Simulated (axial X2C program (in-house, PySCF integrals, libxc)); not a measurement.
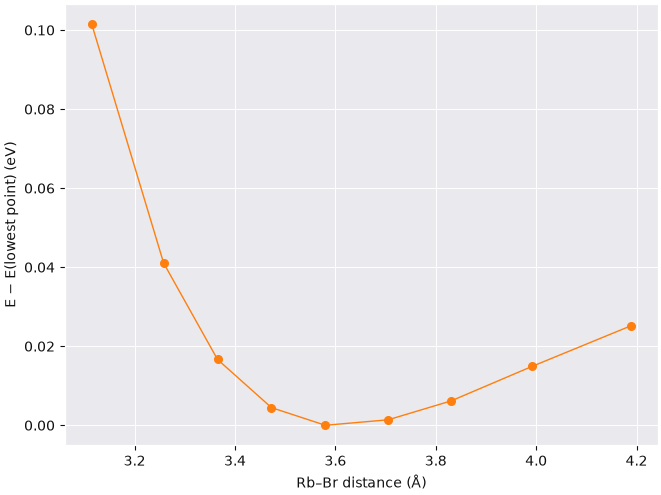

Figure 1. Energy at 9 bond lengths, for one set of occupations held fixed; the line joins the points. A polynomial of degree 6 through 9 points gives rₑ = 3.612 Å, ωₑ = 49.59 cm⁻¹, ωₑxₑ = 1.0 cm⁻¹ and Bₑ = 0.03159 cm⁻¹. The minimum lies 0.01 eV below Rb⁺ + Br, each computed as one determinant at the same level.

RbBr⁺: relativistic diatomic calculation

- system: RbBr⁺, single determinant with Ω = 1/2 (not the lowest found).
- method: PBE0, two-component X2C with atomic mean-field Coulomb and Gaunt terms, Rb dyall-cv3z, Br dyall-cv3z (cores contracted) (axial X2C program (in-house, PySCF integrals, libxc))

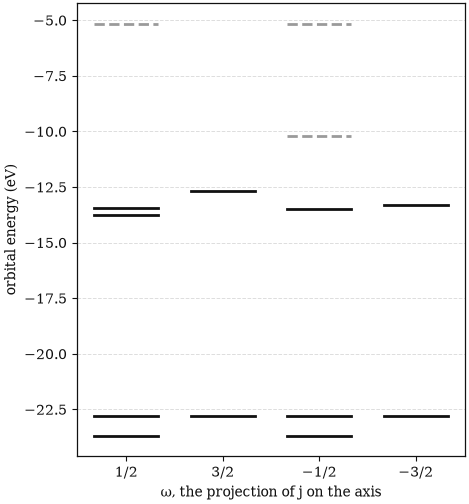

Figure 2. Orbital energies near the frontier at 3.58 Å, filled (solid) and empty (dashed). The highest filled spinor (3/2; 98 % Br p) lies at −12.70 eV, the lowest empty one (−1/2; 96 % Br p) at −10.20 eV.

Input and output of the run follow.

## Input file
```
{"zs": [37, 35], "q": 1, "bas": ["dyall-cv3z", "dyall-cv3z"], "levels": ["PBE0", "HF", "LDA"], "cc": true, "r0": 3.24, "thr": -2.0, "nmax": 90, "npts": 10, "nst": 2, "ntry": 6}
```

The line is the task of a batch: nuclear charges, charge, bases, the levels to run, a first guess of the distance and further settings. This report covers PBE0 with spin-orbit coupling. The log is that of the reference distance 3.58 Å, started from orbitals converged before.

The run was one of a batch that the task file lists, launched with:
```bash
python <driver script> task.json out
```

## Log
```
two-component X2C + atomic mean field  PBE0
basis functions 230  fitting functions 1250  grid points 5808
iter        total energy     max residual
   1      -5584.599625718     4.33e-05
   2      -5584.599625722     1.23e-05
converged
one-electron -8120.12546424  Coulomb 2540.05325049  exact exchange -47.66343089  xc functional -146.08034493  nuclear repulsion 191.42024808  atomic mean-field constant -2.20388423
```

## The points of the curve

| R (Å) | E (hartree) | dipole (D; origin at the first atom, positive when the second is positive) | highest filled (eV) | lowest empty (eV) |
| --- | --- | --- | --- | --- |
| 3.115 | −5584.595896 | 1.42 | −13.23 | −10.72 |
| 3.258 | −5584.598117 | 1.36 | −13.05 | −10.56 |
| 3.365 | −5584.599014 | 1.31 | −12.92 | −10.44 |
| 3.473 | −5584.599462 | 1.25 | −12.81 | −10.32 |
| 3.580 | −5584.599626 | 1.19 | −12.70 | −10.20 |
| 3.705 | −5584.599575 | 1.11 | −12.58 | −10.07 |
| 3.831 | −5584.599399 | 1.03 | −12.47 | −9.95 |
| 3.992 | −5584.599079 | 0.94 | −12.34 | −9.79 |
| 4.189 | −5584.598701 | 0.82 | −12.20 | −9.60 |

## Results in brief

```
             quantity                                                                 value
              outcome                                                             converged
       bond length rₑ                                                               3.612 Å
                   ωₑ                                                            49.59 cm⁻¹
energy at the minimum                                                   −5584.59963 hartree
             hardware  1 thread of Arm Neoverse V1, 24 GiB of memory available, shared host
            wall time                                                                  11 s
          peak memory                                                                 1 GiB
```

## Notes

Caveats: at long range the curve rises above Rb⁺ + Br, so this determinant doesn't dissociate to them; 9 of the 10 points asked for were kept.
